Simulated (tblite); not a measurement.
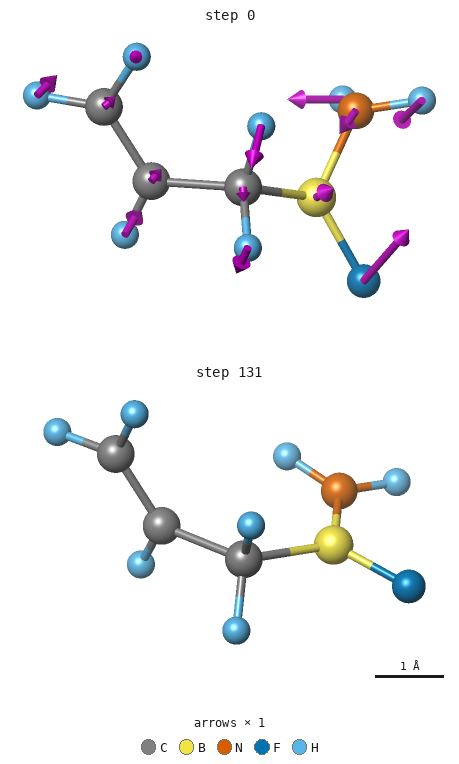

The structure of C₃H₇BFN before (top) and after (bottom) a relaxation, at one scale. The purple arrows give the displacements, at their true length.

A ball-and-stick model, seen at a tilt.

These are results of tblite 0.8.0, GFN2-xTB geometry optimisation, gas phase, not measurements. 

Question: Summarise the run.

Answer: After 131 geometry steps the energy has fallen by 1.449 eV. The F atom moves most after the best rigid fit: 1.40 Å. Largest moves by element: F 1.40 Å, H 1.13 Å, N 0.48 Å, B 0.47 Å, C 0.26 Å. Among the contacts that change: B–N 1.517 → 1.384 Å, B–F 1.445 → 1.341 Å, C–H 1.127 → 1.093 Å, H–N 1.034 → 1.006 Å. Bond angles that change, for instance: B–N–H 113.8° → 122.7°, C–B–N 116.0° → 123.8°, C–C–C 117.3° → 125.0°. Groups turn about B–C by about 65°. Cost: 0.87 s on 1 thread of Arm Neoverse N1, on a shared host.
